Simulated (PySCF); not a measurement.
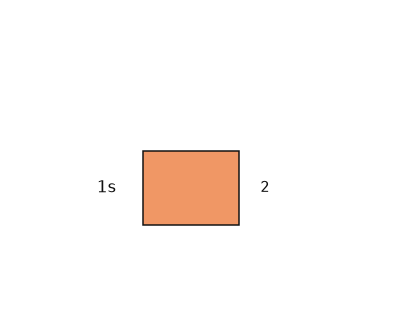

**Figure 1.** The outer shells of the nominal configuration: a box for each of the 2l + 1 orbitals, shaded by the share of the shell that is filled, with the electron count at the right.

## Run report: B³⁺, atomic calculation

B³⁺, configuration 1s2, multiplicity 1. Computed at this level: unrestricted M06-L, dyall-acv3z, spin-free X2C-1e, Gaussian nucleus (PySCF).

The program's output (extracts):
```
damping factor = 0
level_shift factor = 0
DIIS = <class 'pyscf.scf.diis.CDIIS'>
diis_start_cycle = 1
diis_space = 10
diis_damp = 0
SCF conv_tol = 1e-09
SCF conv_tol_grad = None
number electrons alpha = 1  beta = 1
XC functionals = M06L
    Y. Zhao and D. G. Truhlar.,  J. Chem. Phys. 125, 194101 (2006)
    Y. Zhao and D. G. Truhlar.,  J. Chem. Phys. 125, 194101 (2006)
    Y. Zhao and D. G. Truhlar.,  Theor. Chem. Acc. 120, 215 (2008)
cycle= 1 E= -22.0779302747677  delta_E= -0.00115  |g|= 0.172  |ddm|= 0.0548
cycle= 2 E= -22.0779465207737  delta_E= -1.62e-05  |g|= 0.0367  |ddm|= 0.00251
cycle= 3 E= -22.0779470291561  delta_E= -5.08e-07  |g|= 0.00311  |ddm|= 0.000285
cycle= 4 E= -22.0779470333586  delta_E= -4.2e-09  |g|= 0.000248  |ddm|= 0.000117
cycle= 5 E= -22.0779470337273  delta_E= -3.69e-10  |g|= 4.36e-05  |ddm|= 3.25e-05
cycle= 6 E= -22.0779470337333  delta_E= -5.98e-12  |g|= 1.37e-06  |ddm|= 3.79e-06
converged SCF energy = -22.0779470337333  <S^2> = -1.3322676e-15  2S+1 = 1
```

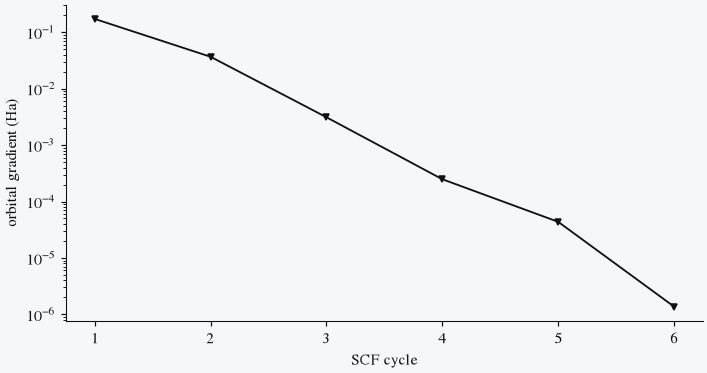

**Figure 2.** Convergence: orbital gradient against the SCF cycle. The residual falls at every step. It goes from 0.17 to 1.4×10⁻⁶ in 6 steps.

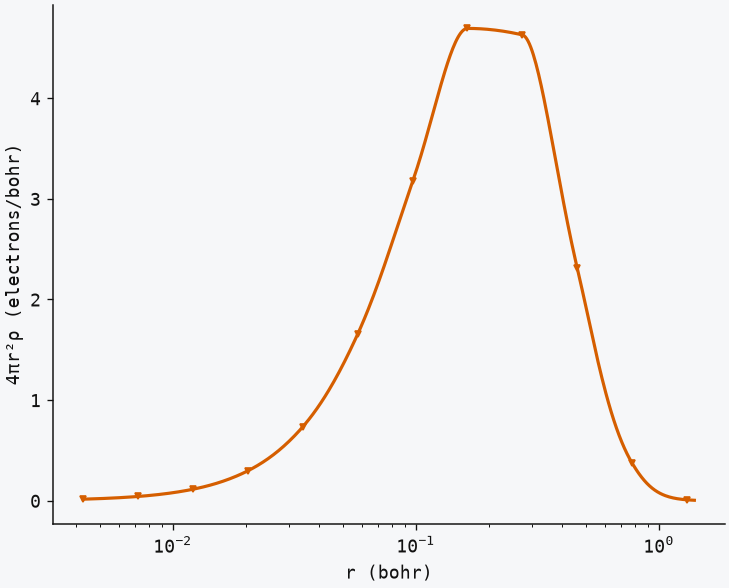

**Figure 3.** Spherically averaged radial density 4πr²ρ of the mean field; markers are the stored points, which are sparse, and the line is a monotone interpolation between them. The largest stored value is 4.69 electrons/bohr at r = 0.16 bohr. Root-mean-square radii of the shells: 1s 0.376 bohr.

Input file:
```python
from pyscf import gto, scf, dft, mp, cc
import basis_set_exchange as bse
mol = gto.M(atom="B 0 0 0", charge=3, spin=0, symmetry="D2h",
            basis=gto.basis.parse(bse.get_basis("dyall-acv3z", elements=["B"], fmt="nwchem")),
            nucmod="G")
mf = dft.UKS(mol, xc="M06L").sfx2c1e()
mf.irrep_nelec = {'Ag': (1, 1)}
mf.kernel()
```

The script is an equivalent of what the driver set up; the driver started from orbitals of its own, so the log can be shorter than this script's would be, and it computed the properties (radii, ⟨L²⟩, response) afterwards. It held the occupations shell by shell, which the script's counts by irreducible representation don't always enforce.

Summary:

- outcome: converged
- total energy: −22.077947 hartree
- static polarisability: 0.0199 bohr³
- C₆ of the like pair: 0.00265 hartree bohr⁶
- SCF iterations: 6
- hardware: 1 CPU thread, shared host
- CPU time: 1.7 s (integrals apart)
